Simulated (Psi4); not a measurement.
## Single-point calculation, with input and output: CH₅BBrN

CH₅BBrN, computed with PBE0/def2-SVPD, RKS (Psi4 1.11).

The geometry comes from this level: PBE0-D4/def2-TZVP.

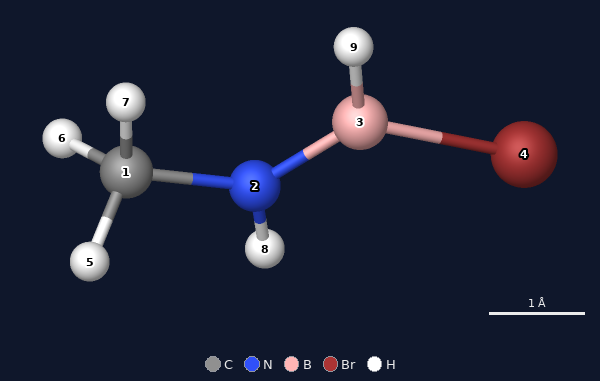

*The structure (ball-and-stick view, seen at a tilt; atoms are numbered from 1 in the order of the input).*

### Input file (input.inp)
```
memory 1.6 GB

molecule mol {
  C     -0.157000     1.196200    -0.036000
  N     -0.386500    -0.220200     0.139000
  B      0.536100    -1.220300    -0.080400
  Br     0.029700    -3.063700     0.213000
  H     -0.300600     1.741100     0.901300
  H     -0.831400     1.618800    -0.786100
  H      0.868000     1.354400    -0.369900
  H     -1.314400    -0.465500     0.449900
  H      1.644500    -0.987200    -0.447800
  symmetry c1
}

set {
  basis def2-SVPD
  scf_type df
  scf_initial_accelerator none
}

e_tot, wfn = energy('pbe0', return_wfn=True)
```

Launched with:
```bash
psi4 input.inp input.out -n 1
```

### The program's output
```
Psi4 1.11 release

   => Loading Basis Set <=

    Name: DEF2-SVPD
    Role: ORBITAL
    Keyword: BASIS

         ---------------------------------------------------------
                                   SCF
                              RKS Reference
                        1 Threads,   1525 MiB Core
         ---------------------------------------------------------

  ==> Geometry <==

    Molecular point group: c1
    Full point group: C1

    Geometry (in Angstrom), charge = 0, multiplicity = 1:

       Center              X                  Y                   Z               Mass
    ------------   -----------------  -----------------  -----------------  -----------------
         C           -0.165402030988     3.185610887688    -0.178054483493    12.000000000000
         N           -0.394902030988     1.769210887688    -0.003054483493    14.003074004430
         B            0.527697969012     0.769110887688    -0.222454483493    11.009305360000
         BR           0.021297969012    -1.074289112312     0.070945516507    78.918337600000
         H           -0.309002030988     3.730510887688     0.759245516507     1.007825032230
         H           -0.839802030988     3.608210887688    -0.928154483493     1.007825032230
         H            0.859597969012     3.343810887688    -0.511954483493     1.007825032230
         H           -1.322802030988     1.523910887688     0.307845516507     1.007825032230
         H            1.636097969012     1.002210887688    -0.589854483493     1.007825032230

  Running in c1 symmetry.

  Rotational constants: A =      1.26051  B =      0.05468  C =      0.05293 [cm^-1]
  Rotational constants: A =  37789.14969  B =   1639.31048  C =   1586.78427 [MHz]
  Nuclear repulsion =  209.272508394898978

  Charge       = 0
  Multiplicity = 1
  Electrons    = 58
  Nalpha       = 29
  Nbeta        = 29

  ==> Algorithm <==

  SCF Algorithm Type is DF.
  DIIS enabled.
  MOM disabled.
  Fractional occupation disabled.
  Guess Type is SAD.
  Energy threshold   = 1.00e-06
  Density threshold  = 1.00e-06
  Integral threshold = 1.00e-12

  ==> Primary Basis <==

  Basis Set: DEF2-SVPD
    Blend: DEF2-SVPD
    Number of shells: 59
    Number of basis functions: 141
    Number of Cartesian functions: 151
    Spherical Harmonics?: true
    Max angular momentum: 2

  ==> DFT Potential <==

   => LibXC <=

    Version 7.1.2

   => Composite Functional: PBE0 <=

    PBE0 Hyb-GGA Exchange-Correlation Functional

    Deriv               =              1
    GGA                 =           TRUE
    Meta                =          FALSE

    Exchange Hybrid     =           TRUE
    MP2 Hybrid          =          FALSE

   => Exchange Functionals <=

    0.7500   Perdew, Burke & Ernzerhof

   => Exact (HF) Exchange <=

    0.2500               HF

   => Correlation Functionals <=

    1.0000   Perdew, Burke & Ernzerhof

   => LibXC Density Thresholds  <==

    XC_HYB_GGA_XC_PBEH:  1.00E-15

   => Molecular Quadrature <=

    Radial Scheme          =       TREUTLER
    Pruning Scheme         =           NONE
    Nuclear Scheme         =       TREUTLER

    Blocking Scheme        =         OCTREE
    BS radius alpha        =              1
    Pruning alpha          =              1
    Radial Points          =             75
    Spherical Points       =            302
    Total Points           =         194650
    Total Blocks           =           1491
    Max Points             =            256
    Max Functions          =            140
    Weights Tolerance      =       1.00E-15

   => Loading Basis Set <=

    Name: (DEF2-SVPD AUX)
    Role: JKFIT
    Keyword: DF_BASIS_SCF

  ==> Integral Setup <==

  DFHelper Memory: AOs need 0.091 GiB; user supplied 0.465 GiB.
  SCF_SUBTYPE=INCORE selected. In-core MEM_DF algorithm will be used.
  Using in-core AOs.

  ==> MemDFJK: Density-Fitted J/K Matrices <==

    J tasked:                   Yes
    K tasked:                   Yes
    wK tasked:                   No
    Memory [MiB]:               475
    Algorithm:                 Core
    Schwarz Cutoff:           1E-12
    Mask sparsity (%):       3.6618
    Fitting Condition:        1E-10

   => Auxiliary Basis Set <=

  Basis Set: (DEF2-SVPD AUX)
    Blend: DEF2-UNIVERSAL-JKFIT
    Number of shells: 165
    Number of basis functions: 583
    Number of Cartesian functions: 742
    Spherical Harmonics?: true
    Max angular momentum: 5

  Cached 100.0% of DFT collocation blocks in 0.653 [GiB].

  Minimum eigenvalue in the overlap matrix is 8.7313982225E-05.
  Reciprocal condition number of the overlap matrix is 8.7776005951E-06.
    Using symmetric orthogonalization.

  ==> Pre-Iterations <==

  SCF Guess: Superposition of Atomic Densities via on-the-fly atomic UHF (no occupation information).

   -------------------------
    Irrep   Nso     Nmo
   -------------------------
     A        141     141
   -------------------------
    Total     141     141
   -------------------------

  ==> Iterations <==

                           Total Energy        Delta E     RMS |[F,P]|

   @DF-RKS iter SAD: -2692.22910537590360   -2.69223e+03   0.00000e+00
   @DF-RKS iter   1: -2693.63763291262148   -1.40853e+00   1.05010e-02 DIIS
   @DF-RKS iter   2: -2693.56640694886846    7.12260e-02   1.01807e-02 DIIS
   @DF-RKS iter   3: -2694.08434948133663   -5.17943e-01   1.83933e-03 DIIS
   @DF-RKS iter   4: -2694.11339121547235   -2.90417e-02   1.89276e-04 DIIS
   @DF-RKS iter   5: -2694.11365068270879   -2.59467e-04   6.65758e-05 DIIS
   @DF-RKS iter   6: -2694.11369072787556   -4.00452e-05   1.90380e-05 DIIS
   @DF-RKS iter   7: -2694.11369456342572   -3.83555e-06   4.11152e-06 DIIS
   @DF-RKS iter   8: -2694.11369476404070   -2.00615e-07   8.30334e-07 DIIS
  Energy and wave function converged.

  ==> Post-Iterations <==

   Electrons on quadrature grid:
      Ntotal   =   57.9999772089 ; deviation = -2.279e-05

    Orbital Energies [Eh]
    ---------------------

    Doubly Occupied:

       1A   -483.184437     2A    -62.616064     3A    -56.405238
       4A    -56.403460     5A    -56.403071     6A    -14.417162
       7A    -10.277047     8A     -8.760496     9A     -6.824428
      10A     -6.571681    11A     -6.564972    12A     -6.563598
      13A     -2.658057    14A     -2.656205    15A     -2.655129
      16A     -2.649712    17A     -2.649657    18A     -0.935901
      19A     -0.789590    20A     -0.708353    21A     -0.572983
      22A     -0.502830    23A     -0.466789    24A     -0.441401
      25A     -0.407182    26A     -0.362747    27A     -0.335485
      28A     -0.293265    29A     -0.283772

    Virtual:

      30A     -0.001731    31A      0.016399    32A      0.033085
      33A      0.045108    34A      0.059851    35A      0.067136
      36A      0.087148    37A      0.092946    38A      0.099545
      39A      0.103388    40A      0.129175    41A      0.135894
      42A      0.141559    43A      0.160227    44A      0.162041
      45A      0.172746    46A      0.188338    47A      0.203284
      48A      0.226875    49A      0.238431    50A      0.239313
      51A      0.250062    52A      0.263308    53A      0.275870
      54A      0.289223    55A      0.293111    56A      0.309765
      57A      0.326409    58A      0.341547    59A      0.348620
      60A      0.353811    61A      0.354828    62A      0.357937
      63A      0.359872    64A      0.384762    65A      0.388692
      66A      0.396886    67A      0.407459    68A      0.433617
      69A      0.441408    70A      0.447964    71A      0.468432
      72A      0.484833    73A      0.499428    74A      0.515745
      75A      0.526375    76A      0.545270    77A      0.548277
      78A      0.564120    79A      0.572064    80A      0.618539
      81A      0.651844    82A      0.675159    83A      0.696587
      84A      0.747368    85A      0.753782    86A      0.754637
      87A      0.756020    88A      0.804243    89A      0.873541
      90A      0.893595    91A      0.919331    92A      0.922285
      93A      0.932971    94A      0.948228    95A      0.957534
      96A      1.011950    97A      1.050833    98A      1.065309
      99A      1.071421   100A      1.160652   101A      1.232343
     102A      1.277873   103A      1.284634   104A      1.360979
     105A      1.394776   106A      1.404380   107A      1.484135
     108A      1.520733   109A      1.554595   110A      1.633682
     111A      1.663923   112A      1.726481   113A      1.792198
     114A      1.793603   115A      1.872480   116A      1.934849
     117A      1.937961   118A      1.970486   119A      2.003294
     120A      2.032643   121A      2.082337   122A      2.132959
     123A      2.278629   124A      2.324393   125A      2.338843
     126A      2.414798   127A      2.585162   128A      2.623253
     129A      2.648386   130A      2.765783   131A      2.766960
     132A      2.939798   133A      3.068752   134A      3.127076
     135A      3.199382   136A      3.447987   137A      3.608998
     138A      3.618502   139A      3.637807   140A      3.714268
     141A      3.826307

    Final Occupation by Irrep:
              A
    DOCC [    29 ]
    NA   [    29 ]
    NB   [    29 ]

  @DF-RKS Final Energy: -2694.11369476404070

   => Energetics <=

    Nuclear Repulsion Energy =            209.2725083948989777
    One-Electron Energy =               -4160.3029284692192959
    Two-Electron Energy =                1339.3250923234097627
    DFT Exchange-Correlation Energy =     -82.4083670131301886
    Empirical Dispersion Energy =           0.0000000000000000
    VV10 Nonlocal Energy =                  0.0000000000000000
    Total Energy =                      -2694.1136947640407016

Computation Completed

Properties will be evaluated at   0.000000,   0.000000,   0.000000 [a0]

Properties computed using the SCF density matrix

 Multipole Moments:

 ------------------------------------------------------------------------------------
     Multipole            Electronic (a.u.)      Nuclear  (a.u.)        Total (a.u.)
 ------------------------------------------------------------------------------------

 L = 1.  Multiply by 2.5417464519 to convert [e a0] to [Debye]
 Dipole X            :          0.2899620           -0.6589811           -0.3690191
 Dipole Y            :        -19.5322547           20.6967180            1.1644633
 Dipole Z            :          1.3207448           -1.2883398            0.0324050
 Magnitude           :                                                    1.2219656

 ------------------------------------------------------------------------------------

	total time  =          9 seconds =       0.15 minutes

    Psi4 run time: 0:00:08.56
```

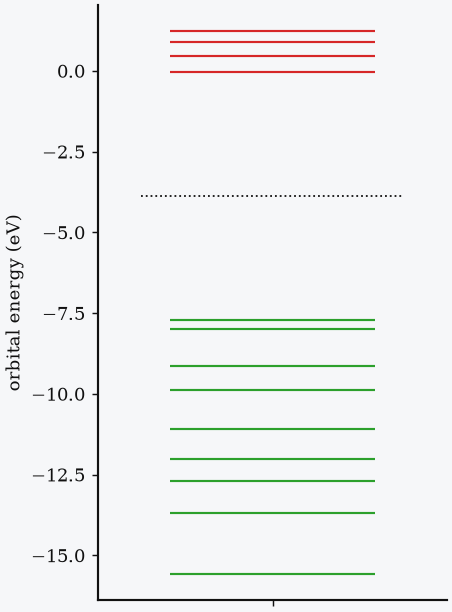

*Orbital energies near the frontier; the dotted line parts filled from empty levels, and levels within 0.02 eV of each other stand side by side.*

Highest filled −7.72 eV, lowest empty −0.05 eV, 7.67 eV apart.

### Results in brief

- outcome: converged
- total energy: −2694.113695 hartree
- basis functions: 141
- HOMO: −7.72 eV
- LUMO: −0.05 eV
- dipole moment: 3.11 D
- hardware: 1 thread of Intel Xeon (Sapphire Rapids), 64 GiB of memory available, shared host
- wall time: 9.6 s
- peak memory: 0.97 GiB
